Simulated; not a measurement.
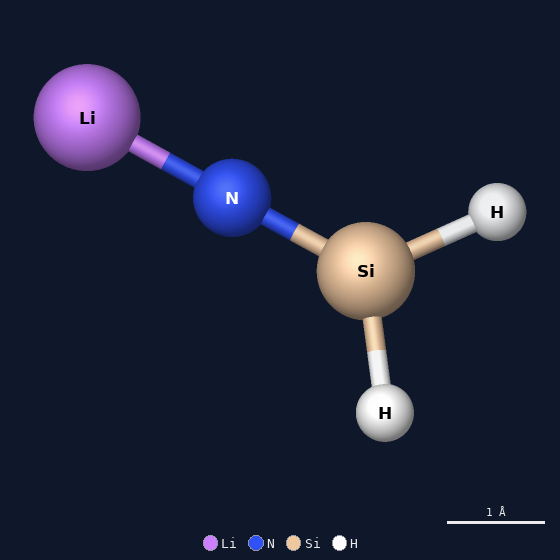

Rendered structure (ball-and-stick style). Every bond is drawn as one stick, whatever its order.

Computed geometry: PBE0-D4/def2-TZVP optimisation. No frequency run is at hand to confirm it as a minimum.

What does the picture show?

The molecule is H₂LiNSi. The point group is C2v. All atoms lie on one plane. Coordination: 1 N linear; 1 Si trigonal planar.

More results for the same structure follow; atom numbers are the same in all pictures, views and colours differ.

## Charges

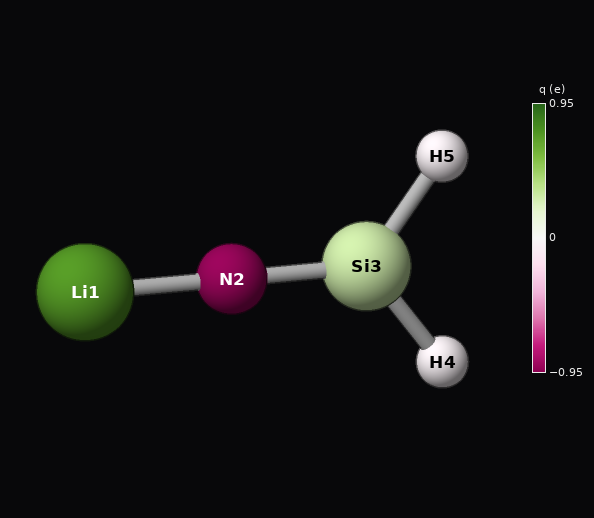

Atoms are coloured by their Mulliken charges. No frequency run is at hand to confirm it as a minimum. Method: RKS PBE0-D4/def2-TZVP.

Which atom carries the highest charge (most positive or least negative)?

Li1 (0.72 e).

And the lowest?

N2 (−0.91 e).

Give the Mulliken charges atom by atom.

```
atom  value (e)
 Li1       0.72
  N2      −0.91
 Si3       0.29
  H4      −0.05
  H5      −0.05
```

## Dipole moment

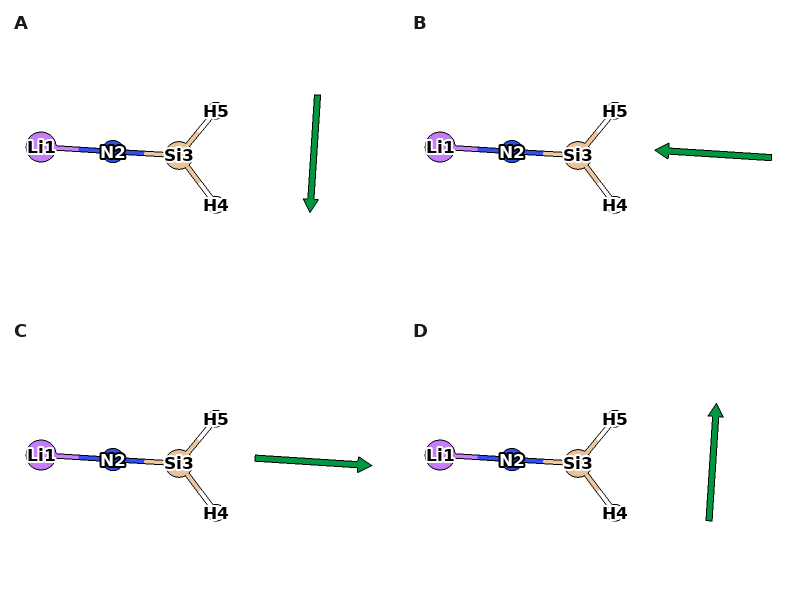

The same molecule four times, each with an arrow. No frequency run is at hand to confirm it as a minimum. Level of theory: RKS PBE0-D4/def2-TZVP.

Which arrow points along the dipole moment, from the negative to the positive end?

B. The dipole moment is 4.90 D; it points from the side of H4, H5 to the side of Li1 (the outermost atoms at the two ends).

## Electronic properties

No frequency run is at hand to confirm it as a minimum. Method: RKS PBE0-D4/def2-TZVPP.

Computed properties:

- HOMO energy (Kohn–Sham orbital): −5.24 eV
- LUMO energy (Kohn–Sham orbital): −0.91 eV
- HOMO–LUMO gap: 4.33 eV

Mulliken values depend strongly on the basis set and can even reverse the polarity of a bond.

Wall time of the runs with 5 atoms in the input: PBE0-D4/def2-TZVPP, 0.45 s; PBE0-D4/def2-TZVP, 1.9 s. They ran on 2 threads of AMD EPYC 9R45. Launch command: `dft run in.yaml --threads 2 --pin off --events-out ev --progress --plain --max-ram 4352MiB`. Each time covers all that its run computed. The hosts were shared with other jobs. The program was a development build.
